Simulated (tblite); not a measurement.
**Run report: C4H13BOSi, saddle-point search**

The run: saddle-point search of C4H13BOSi, SMILES [BH3-][O+](C)C[SiH2]C=C. Method and program: GFN2-xTB saddle search (eigenvector following) and harmonic vibrations, gas phase (tblite 0.8.0).

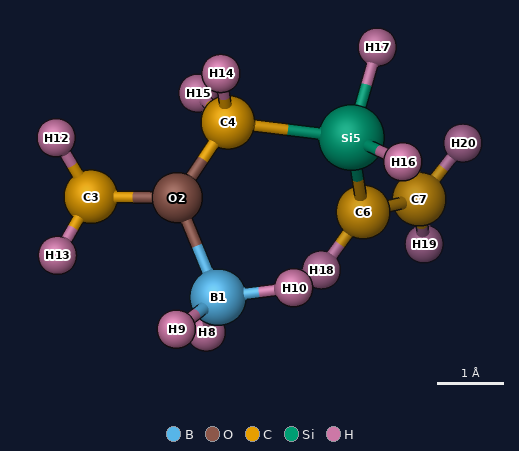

Figure 1. The input geometry (ball-and-stick view, seen at a tilt; atoms are numbered from 1 in the order of the input). Bond lengths as drawn: B–H 1.19 Å, B–O 1.63 Å, C–C 1.32 Å, C–H 1.08 to 1.10 Å, C–O 1.41 to 1.43 Å, C–Si 1.88 to 1.93 Å and H–Si 1.46 to 1.48 Å.

**Input**
```
{"job": {"xc": "GFN2-xTB", "basis": "xTB", "kind": "saddle"}, "charge": 0, "multiplicity": 1}
B     -1.489605    -1.242105    -0.320550
O     -1.430497     0.074471     0.644086
C     -2.308552     1.092499     0.217660
C     -0.216083     0.587687     1.202462
Si     1.431989    -0.351644     0.859597
C      1.795014    -0.295786    -0.984189
C      2.988938    -0.071264    -1.512873
H     -1.391147    -0.871911    -1.449347
H     -2.557620    -1.698604    -0.065902
H     -0.593472    -1.935137     0.037438
H     -1.862550     1.706334    -0.574138
H     -2.574000     1.730854     1.066017
H     -3.201975     0.610879    -0.173195
H     -0.372627     0.645296     2.286874
H     -0.069081     1.615857     0.854090
H      1.464446    -1.672828     1.480157
H      2.409946     0.500725     1.565230
H      0.962860    -0.477546    -1.653156
H      3.155488    -0.054930    -2.579697
H      3.858529     0.107154    -0.900564
```

The first line tells a small driver script what to run in tblite; the rest is the geometry in Å.

Launch command:
```bash
OMP_NUM_THREADS=1 python <driver script> task.json out
```

**The program's output**
```
step      E/eV     max force
  0    -602.85487   0.0441
  1    -602.85595   0.1018
  2    -602.85734   0.0398
  3    -602.85769   0.0479
  4    -602.85744   0.0591
  5    -602.85590   0.0797
  6    -602.85355   0.0406
  7    -602.85040   0.0765
  8    -602.85223   0.0200
  9    -602.85052   0.0250
 10    -602.84910   0.0314
 11    -602.84778   0.0194
 12    -602.84635   0.0424
 13    -602.84715   0.0128
 14    -602.84642   0.0149
 15    -602.84587   0.0178
 16    -602.84549   0.0119
 17    -602.84524   0.0248
 18    -602.84537   0.0322
 19    -602.84583   0.0591
 20    -602.84637   0.0928
 21    -602.84702   0.0384
 22    -602.84761   0.0624
 23    -602.84823   0.0854
 24    -602.84892   0.0774
 25    -602.84960   0.0876
 26    -602.85072   0.0632
 27    -602.85140   0.0979
 28    -602.85239   0.0957
 29    -602.85295   0.1352
 30    -602.85267   0.3189
 31    -602.85400   0.0515
 32    -602.85461   0.0421
 33    -602.85528   0.0711
 34    -602.85595   0.0891
 35    -602.85652   0.0566
 36    -602.85715   0.0447
 37    -602.85735   0.0251
 38    -602.85747   0.0229
 39    -602.85752   0.0114
 40    -602.85723   0.0800
 41    -602.85753   0.0024
lowest wavenumbers (cm-1): -95.9 42.0 73.4 130.9 203.8 222.3
```

**Trajectory as extended XYZ (Å, eV, eV/Å), 12 frames, from step=0 to step=41**
```
20
Properties=species:S:1:pos:R:3:forces:R:3 step=0 energy=-602.85487
B    -1.4896   -1.2421   -0.3205    0.0010   0.0050  -0.0140
O    -1.4305    0.0745    0.6441   -0.0190  -0.0120   0.0380
C    -2.3086    1.0925    0.2177   -0.0070  -0.0050   0.0180
C    -0.2161    0.5877    1.2025    0.0020   0.0050  -0.0020
Si    1.4320   -0.3516    0.8596   -0.0030  -0.0010   0.0000
C     1.7950   -0.2958   -0.9842   -0.0040  -0.0070   0.0050
C     2.9889   -0.0713   -1.5129    0.0080  -0.0010   0.0000
H    -1.3911   -0.8719   -1.4493    0.0160   0.0180  -0.0150
H    -2.5576   -1.6986   -0.0659   -0.0060  -0.0130  -0.0400
H    -0.5935   -1.9351    0.0374    0.0030   0.0100  -0.0080
H    -1.8625    1.7063   -0.5741   -0.0020  -0.0240  -0.0020
H    -2.5740    1.7309    1.0660   -0.0030   0.0240   0.0080
H    -3.2020    0.6109   -0.1732   -0.0090  -0.0120   0.0320
H    -0.3726    0.6453    2.2869    0.0240   0.0360   0.0000
H    -0.0691    1.6159    0.8541   -0.0020  -0.0050  -0.0260
H     1.4644   -1.6728    1.4802   -0.0100   0.0020   0.0020
H     2.4099    0.5007    1.5652    0.0010  -0.0050  -0.0010
H     0.9629   -0.4775   -1.6532    0.0090  -0.0130   0.0010
H     3.1555   -0.0549   -2.5797    0.0040  -0.0020   0.0050
H     3.8585    0.1072   -0.9006   -0.0030   0.0020   0.0020
20
Properties=species:S:1:pos:R:3:forces:R:3 step=3 energy=-602.85769
B    -1.4883   -1.2412   -0.3104    0.0000   0.0030  -0.0080
O    -1.4409    0.0673    0.6719   -0.0080   0.0110   0.0060
C    -2.2880    1.0930    0.2006   -0.0080   0.0100   0.0120
C    -0.2163    0.5749    1.2195    0.0010   0.0030  -0.0060
Si    1.4279   -0.3682    0.8656    0.0000  -0.0020  -0.0010
C     1.7819   -0.3059   -0.9796    0.0170  -0.0040  -0.0070
C     2.9634   -0.0381   -1.5168   -0.0070  -0.0040   0.0110
H    -1.3472   -0.8592   -1.4313    0.0090   0.0130  -0.0040
H    -2.5705   -1.6870   -0.1011    0.0010   0.0020  -0.0210
H    -0.6141   -1.9502    0.0691   -0.0020   0.0050  -0.0090
H    -1.8277    1.6434   -0.6300   -0.0290  -0.0270   0.0270
H    -2.5222    1.7881    1.0140    0.0100  -0.0160  -0.0120
H    -3.2019    0.6214   -0.1548   -0.0010   0.0030   0.0300
H    -0.3630    0.6359    2.3049    0.0090   0.0220  -0.0060
H    -0.0679    1.6013    0.8682    0.0010  -0.0020  -0.0230
H     1.4586   -1.6918    1.4808   -0.0070   0.0000   0.0030
H     2.4117    0.4792    1.5687    0.0000  -0.0030   0.0000
H     0.9528   -0.5187   -1.6431    0.0140  -0.0120   0.0010
H     3.1211   -0.0172   -2.5849    0.0070  -0.0040   0.0040
H     3.8304    0.1729   -0.9112   -0.0050   0.0030   0.0020
20
Properties=species:S:1:pos:R:3:forces:R:3 step=7 energy=-602.85040
B    -1.5163   -1.2563   -0.2671    0.0020   0.0010  -0.0070
O    -1.4517    0.0739    0.6872   -0.0050   0.0210  -0.0010
C    -2.2299    1.1193    0.1441    0.0090  -0.0080   0.0070
C    -0.2159    0.5372    1.2555   -0.0030   0.0120  -0.0040
Si    1.4237   -0.4002    0.8596    0.0000  -0.0010  -0.0010
C     1.7743   -0.3463   -0.9860    0.0570   0.0100  -0.0500
C     2.9154    0.0595   -1.5279   -0.0470  -0.0160   0.0540
H    -1.2945   -0.9070   -1.3862   -0.0010   0.0040   0.0040
H    -2.6309   -1.6404   -0.1127    0.0080   0.0040  -0.0080
H    -0.7031   -1.9995    0.1762   -0.0060   0.0100  -0.0100
H    -1.7385    1.5758   -0.7236   -0.0180  -0.0080   0.0200
H    -2.4170    1.8832    0.9051    0.0040  -0.0110   0.0060
H    -3.1743    0.6844   -0.1769   -0.0020  -0.0040   0.0110
H    -0.3586    0.5405    2.3436    0.0020   0.0140  -0.0210
H    -0.0612    1.5798    0.9602    0.0000  -0.0130  -0.0120
H     1.4593   -1.7307    1.4594   -0.0060  -0.0010   0.0040
H     2.4153    0.4436    1.5552    0.0000  -0.0040   0.0010
H     0.9826   -0.6866   -1.6441    0.0550   0.0090   0.0270
H     3.0770    0.0670   -2.5955    0.0050  -0.0020   0.0050
H     3.7442    0.4028   -0.9262   -0.0550  -0.0170  -0.0250
20
Properties=species:S:1:pos:R:3:forces:R:3 step=11 energy=-602.84778
B    -1.5285   -1.2636   -0.2470    0.0010   0.0010  -0.0040
O    -1.4549    0.0783    0.6907    0.0000   0.0060  -0.0010
C    -2.2045    1.1289    0.1201    0.0000  -0.0030   0.0050
C    -0.2166    0.5233    1.2690    0.0000   0.0050  -0.0040
Si    1.4222   -0.4090    0.8559    0.0000  -0.0020   0.0010
C     1.7726   -0.3554   -0.9896    0.0160  -0.0010  -0.0110
C     2.8952    0.0936   -1.5332   -0.0110  -0.0040   0.0140
H    -1.2818   -0.9328   -1.3661    0.0000   0.0040   0.0000
H    -2.6524   -1.6251   -0.1073    0.0040   0.0020  -0.0050
H    -0.7371   -2.0150    0.2198   -0.0010   0.0040  -0.0070
H    -1.6956    1.5588   -0.7504   -0.0110  -0.0010   0.0090
H    -2.3839    1.9101    0.8652   -0.0010  -0.0060   0.0060
H    -3.1544    0.7071   -0.2025   -0.0030  -0.0020   0.0080
H    -0.3595    0.4995    2.3563    0.0020   0.0110  -0.0090
H    -0.0610    1.5724    1.0003    0.0020  -0.0040  -0.0120
H     1.4599   -1.7432    1.4470   -0.0040  -0.0010   0.0030
H     2.4160    0.4325    1.5508    0.0000  -0.0030   0.0010
H     0.9989   -0.7353   -1.6455    0.0160  -0.0050   0.0070
H     3.0600    0.0974   -2.6004    0.0020  -0.0010   0.0020
H     3.7052    0.4777   -0.9331   -0.0140  -0.0010  -0.0050
20
Properties=species:S:1:pos:R:3:forces:R:3 step=14 energy=-602.84642
B    -1.5362   -1.2685   -0.2338    0.0010   0.0010  -0.0040
O    -1.4561    0.0816    0.6921    0.0000   0.0040  -0.0010
C    -2.1862    1.1357    0.1032    0.0000  -0.0020   0.0040
C    -0.2167    0.5141    1.2782    0.0000   0.0040  -0.0020
Si    1.4213   -0.4153    0.8544    0.0000  -0.0020   0.0010
C     1.7706   -0.3622   -0.9913    0.0120  -0.0010  -0.0080
C     2.8795    0.1168   -1.5370   -0.0090  -0.0030   0.0110
H    -1.2746   -0.9506   -1.3532    0.0000   0.0030   0.0000
H    -2.6655   -1.6156   -0.1023    0.0030   0.0010  -0.0040
H    -0.7584   -2.0244    0.2479    0.0000   0.0030  -0.0050
H    -1.6640    1.5501   -0.7667   -0.0080   0.0000   0.0070
H    -2.3631    1.9265    0.8386   -0.0010  -0.0040   0.0050
H    -3.1383    0.7223   -0.2238   -0.0020  -0.0020   0.0060
H    -0.3608    0.4720    2.3647    0.0020   0.0090  -0.0070
H    -0.0601    1.5673    1.0277    0.0020  -0.0030  -0.0090
H     1.4600   -1.7518    1.4404   -0.0030  -0.0010   0.0030
H     2.4170    0.4243    1.5486    0.0000  -0.0030   0.0010
H     1.0092   -0.7695   -1.6449    0.0130  -0.0040   0.0060
H     3.0455    0.1182   -2.6040    0.0010  -0.0010   0.0020
H     3.6769    0.5291   -0.9389   -0.0110   0.0000  -0.0040
20
Properties=species:S:1:pos:R:3:forces:R:3 step=18 energy=-602.84537
B    -1.5548   -1.2805   -0.1992    0.0000  -0.0010  -0.0020
O    -1.4579    0.0910    0.6946   -0.0020   0.0120  -0.0030
C    -2.1314    1.1533    0.0555    0.0070  -0.0040   0.0000
C    -0.2175    0.4884    1.3048   -0.0030   0.0050   0.0020
Si    1.4192   -0.4320    0.8532    0.0000   0.0000   0.0000
C     1.7627   -0.3807   -0.9933    0.0230   0.0080  -0.0210
C     2.8288    0.1793   -1.5484   -0.0210  -0.0080   0.0220
H    -1.2543   -0.9976   -1.3183   -0.0010  -0.0010   0.0050
H    -2.6974   -1.5902   -0.0906    0.0040   0.0020  -0.0020
H    -0.8132   -2.0464    0.3218   -0.0040   0.0040  -0.0030
H    -1.5704    1.5264   -0.8090   -0.0050  -0.0040   0.0090
H    -2.3032    1.9691    0.7647    0.0030  -0.0040  -0.0020
H    -3.0876    0.7632   -0.2883    0.0040   0.0000   0.0010
H    -0.3676    0.3949    2.3872    0.0000   0.0020  -0.0090
H    -0.0583    1.5521    1.1060   -0.0010  -0.0080   0.0000
H     1.4609   -1.7740    1.4265   -0.0010  -0.0010   0.0010
H     2.4201    0.4033    1.5446    0.0000  -0.0010   0.0000
H     1.0374   -0.8616   -1.6385    0.0200   0.0060   0.0100
H     2.9956    0.1747   -2.6152    0.0000   0.0010   0.0010
H     3.5888    0.6675   -0.9581   -0.0220  -0.0080  -0.0100
20
Properties=species:S:1:pos:R:3:forces:R:3 step=22 energy=-602.84761
B    -1.5551   -1.2743   -0.1982    0.0000  -0.0010   0.0000
O    -1.4499    0.0982    0.6924    0.0000   0.0010  -0.0010
C    -2.0989    1.1673    0.0403    0.0010   0.0000   0.0000
C    -0.2072    0.4780    1.3085    0.0000  -0.0010  -0.0010
Si    1.4191   -0.4657    0.8653    0.0000  -0.0010  -0.0020
C     1.7703   -0.4375   -0.9803    0.0390   0.0210  -0.0440
C     2.7625    0.2330   -1.5514   -0.0370  -0.0190   0.0450
H    -1.2215   -1.0015   -1.3101    0.0000   0.0000   0.0020
H    -2.7060   -1.5602   -0.1161    0.0020   0.0010  -0.0010
H    -0.8428   -2.0529    0.3444   -0.0020   0.0020  -0.0010
H    -1.5246    1.5236   -0.8221    0.0000   0.0000   0.0010
H    -2.2616    1.9910    0.7423    0.0010   0.0000   0.0000
H    -3.0590    0.7917   -0.3085    0.0010   0.0010   0.0000
H    -0.3642    0.3873    2.3897    0.0000   0.0000   0.0020
H    -0.0318    1.5388    1.1097    0.0010   0.0010   0.0000
H     1.4430   -1.8042    1.4473   -0.0010   0.0000   0.0010
H     2.4277    0.3649    1.5512    0.0000  -0.0010   0.0000
H     1.1109   -1.0228   -1.6110    0.0380   0.0270   0.0220
H     2.9341    0.2152   -2.6174    0.0010   0.0010   0.0020
H     3.4548    0.8299   -0.9759   -0.0430  -0.0300  -0.0240
20
Properties=species:S:1:pos:R:3:forces:R:3 step=26 energy=-602.85072
B    -1.5363   -1.2577   -0.2146    0.0000  -0.0010  -0.0010
O    -1.4328    0.1076    0.6855    0.0000   0.0020  -0.0010
C    -2.0529    1.1884    0.0240    0.0010  -0.0010   0.0000
C    -0.1916    0.4657    1.3173   -0.0010   0.0000   0.0000
Si    1.4211   -0.5103    0.8927    0.0000  -0.0010  -0.0030
C     1.7803   -0.5200   -0.9518    0.0330   0.0230  -0.0470
C     2.6387    0.2894   -1.5588   -0.0310  -0.0220   0.0460
H    -1.1536   -0.9868   -1.3110   -0.0010  -0.0010   0.0020
H    -2.6953   -1.5193   -0.1773    0.0030   0.0010   0.0000
H    -0.8625   -2.0537    0.3523   -0.0020   0.0020  -0.0020
H    -1.4592    1.5337   -0.8297   -0.0010   0.0000   0.0010
H    -2.2110    2.0148    0.7238    0.0000   0.0000   0.0000
H    -3.0142    0.8303   -0.3393    0.0010   0.0010   0.0000
H    -0.3640    0.3810    2.3968    0.0000   0.0000  -0.0010
H     0.0072    1.5223    1.1177    0.0000  -0.0010   0.0000
H     1.4234   -1.8401    1.4945   -0.0010   0.0000   0.0000
H     2.4387    0.3179    1.5685    0.0000  -0.0010   0.0000
H     1.2373   -1.2420   -1.5508    0.0360   0.0380   0.0240
H     2.8155    0.2511   -2.6234    0.0020   0.0020   0.0040
H     3.2112    1.0277   -1.0160   -0.0400  -0.0420  -0.0250
20
Properties=species:S:1:pos:R:3:forces:R:3 step=29 energy=-602.85295
B    -1.5068   -1.2395   -0.2384   -0.0020  -0.0040  -0.0010
O    -1.4163    0.1148    0.6782    0.0000   0.0050  -0.0020
C    -2.0129    1.2066    0.0127    0.0020  -0.0020   0.0000
C    -0.1809    0.4558    1.3308   -0.0030   0.0020   0.0000
Si    1.4236   -0.5394    0.9202    0.0010  -0.0030  -0.0060
C     1.7842   -0.5815   -0.9239    0.0380   0.0120  -0.0820
C     2.5178    0.3173   -1.5690   -0.0340  -0.0120   0.0780
H    -1.0778   -0.9629   -1.3164   -0.0050  -0.0030   0.0080
H    -2.6701   -1.4855   -0.2472    0.0090   0.0020   0.0000
H    -0.8660   -2.0501    0.3470   -0.0070   0.0060  -0.0060
H    -1.4000    1.5505   -0.8280   -0.0030  -0.0020   0.0030
H    -2.1746    2.0301    0.7150    0.0010   0.0000   0.0000
H    -2.9714    0.8614   -0.3704    0.0030   0.0010   0.0010
H    -0.3702    0.3683    2.4072   -0.0010   0.0000  -0.0020
H     0.0339    1.5106    1.1389   -0.0020  -0.0020   0.0000
H     1.4140   -1.8607    1.5400   -0.0010  -0.0020   0.0010
H     2.4474    0.2900    1.5857    0.0000  -0.0010   0.0000
H     1.3502   -1.4006   -1.4892    0.0610   0.0980   0.0510
H     2.6977    0.2593   -2.6323    0.0060   0.0090   0.0090
H     2.9782    1.1555   -1.0610   -0.0650  -0.1060  -0.0530
20
Properties=species:S:1:pos:R:3:forces:R:3 step=33 energy=-602.85528
B    -1.4938   -1.2320   -0.2460    0.0000  -0.0010  -0.0010
O    -1.4051    0.1204    0.6731    0.0000   0.0000  -0.0010
C    -1.9864    1.2171    0.0024    0.0000   0.0000   0.0000
C    -0.1718    0.4507    1.3348    0.0000   0.0000   0.0000
Si    1.4257   -0.5606    0.9352    0.0000   0.0000  -0.0020
C     1.7939   -0.6107   -0.9075    0.0320   0.0350  -0.0530
C     2.4402    0.3381   -1.5730   -0.0300  -0.0320   0.0530
H    -1.0342   -0.9615   -1.3127   -0.0010  -0.0010   0.0030
H    -2.6594   -1.4619   -0.2827    0.0040   0.0010   0.0000
H    -0.8791   -2.0512    0.3548   -0.0020   0.0020  -0.0020
H    -1.3647    1.5537   -0.8345    0.0000   0.0000   0.0000
H    -2.1447    2.0429    0.7028    0.0000   0.0000   0.0000
H    -2.9456    0.8811   -0.3867    0.0010   0.0010   0.0000
H    -0.3701    0.3665    2.4097    0.0000   0.0000  -0.0010
H     0.0544    1.5031    1.1429    0.0000  -0.0010   0.0000
H     1.4020   -1.8809    1.5566   -0.0010   0.0000   0.0000
H     2.4531    0.2615    1.6042    0.0000  -0.0010   0.0010
H     1.4392   -1.4762   -1.4546    0.0250   0.0460   0.0190
H     2.6267    0.2757   -2.6347    0.0000   0.0010   0.0020
H     2.8196    1.2242   -1.0842   -0.0290  -0.0500  -0.0200
20
Properties=species:S:1:pos:R:3:forces:R:3 step=37 energy=-602.85735
B    -1.4649   -1.2184   -0.2660    0.0000   0.0000   0.0000
O    -1.3825    0.1280    0.6620    0.0000   0.0000   0.0000
C    -1.9458    1.2329   -0.0110    0.0000   0.0000   0.0000
C    -0.1546    0.4463    1.3395    0.0000   0.0000   0.0000
Si    1.4302   -0.5926    0.9636    0.0000   0.0000   0.0000
C     1.8047   -0.6502   -0.8782    0.0100   0.0130  -0.0190
C     2.3091    0.3584   -1.5755   -0.0090  -0.0120   0.0190
H    -0.9651   -0.9526   -1.3156   -0.0010   0.0000   0.0010
H    -2.6321   -1.4288   -0.3416    0.0010   0.0000   0.0000
H    -0.8844   -2.0499    0.3517   -0.0010   0.0010  -0.0010
H    -1.3114    1.5663   -0.8395    0.0000   0.0000   0.0000
H    -2.1039    2.0575    0.6909    0.0000   0.0000   0.0000
H    -2.9038    0.9079   -0.4123    0.0000   0.0000   0.0000
H    -0.3694    0.3748    2.4123    0.0000   0.0000   0.0000
H     0.0910    1.4932    1.1417    0.0000  -0.0010   0.0000
H     1.3822   -1.9105    1.5879    0.0000   0.0000   0.0000
H     2.4647    0.2154    1.6397    0.0000   0.0000   0.0000
H     1.5770   -1.5726   -1.3971    0.0070   0.0170   0.0060
H     2.5012    0.2911   -2.6358    0.0000   0.0000   0.0010
H     2.5578    1.3037   -1.1165   -0.0080  -0.0190  -0.0060
20
Properties=species:S:1:pos:R:3:forces:R:3 step=41 energy=-602.85753
B    -1.4587   -1.2153   -0.2702    0.0000   0.0000   0.0000
O    -1.3755    0.1308    0.6584    0.0000   0.0000   0.0000
C    -1.9336    1.2377   -0.0155    0.0000   0.0000   0.0000
C    -0.1484    0.4455    1.3393    0.0000   0.0000   0.0000
Si    1.4314   -0.6030    0.9711    0.0000   0.0000   0.0000
C     1.8114   -0.6595   -0.8698    0.0010   0.0010  -0.0020
C     2.2694    0.3648   -1.5753   -0.0010   0.0000   0.0010
H    -0.9481   -0.9535   -1.3155    0.0000   0.0000   0.0000
H    -2.6265   -1.4183   -0.3554    0.0000   0.0000   0.0000
H    -0.8887   -2.0500    0.3529    0.0000   0.0000   0.0000
H    -1.2964    1.5688   -0.8428    0.0000   0.0000   0.0000
H    -2.0900    2.0629    0.6861    0.0000   0.0000   0.0000
H    -2.8919    0.9164   -0.4187    0.0000   0.0000   0.0000
H    -0.3673    0.3795    2.4115    0.0000   0.0000   0.0000
H     0.1036    1.4902    1.1381    0.0000   0.0000   0.0000
H     1.3738   -1.9215    1.5932    0.0000   0.0000   0.0000
H     2.4680    0.1979    1.6527    0.0000   0.0000   0.0000
H     1.6288   -1.5954   -1.3811    0.0000   0.0020   0.0010
H     2.4665    0.2974   -2.6346    0.0000   0.0000   0.0000
H     2.4720    1.3245   -1.1245   -0.0010  -0.0020  -0.0010
```

**Results in brief**

| quantity | value |
| --- | --- |
| outcome | converged |
| total energy | −602.8575 eV |
| point group | C1 |
| hardware | 1 CPU thread, shared host |
| wall time | 13 s |
| peak memory | 0.2 GiB |

Hardware: one thread of Arm Neoverse V1. The machine was shared with other jobs.
